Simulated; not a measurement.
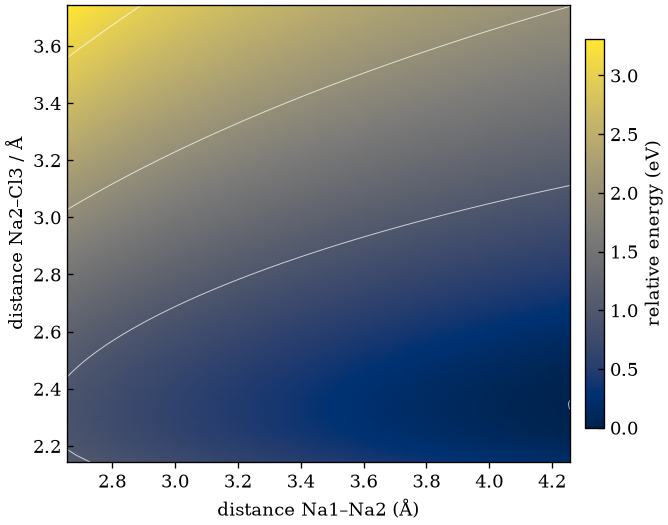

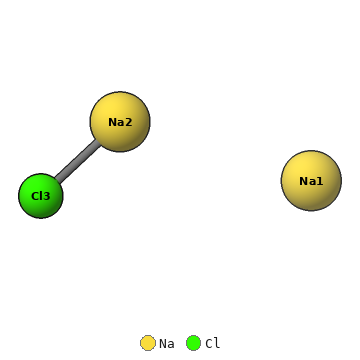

Energy landscape of the system Na⁺ + NaCl. 
- Coordinates scanned: (1) distance Na1–Na2; (2) distance Na2–Cl3.
- Nothing is relaxed (the angle Na1–Na2–Cl3 is fixed at 120 degrees).
- Grid: 17 × 17 points.
- Points are written as (first, second).
- All energies are given in eV relative to the lowest grid point.
- Method: RHF/def2-TZVPD.

In the figure: a smooth colour map with a few white contour lines. Between grid points the surface is interpolated. The second picture is the structure at the lowest point.

Summarise what can be read from the map.

Answer. The lowest grid point is at (4.256 Å, 2.326 Å). It lies in a valley that leaves the map towards separated partners. The highest grid point, (2.656 Å, 3.744 Å), lies 3.31 eV above the lowest.

The input of one point:

```yaml
crystal:
  periodic: [false, false, false]
  atoms:
    - { symbol: Na, position_ang: [-4.256, 0.0, 0.0] }
    - { symbol: Na, position_ang: [0.0, 0.0, 0.0] }
    - { symbol: Cl, position_ang: [1.163, 2.014375, 0.0] }
total_charge: 1
basis:
  gaussian: { orbitals: def2-TZVPD }
hamiltonian:
  xc: hf
output:
  forces: true
```

The whole map (289 points run) took 14 min on 1 thread of Arm Neoverse N1, with other jobs on the host.
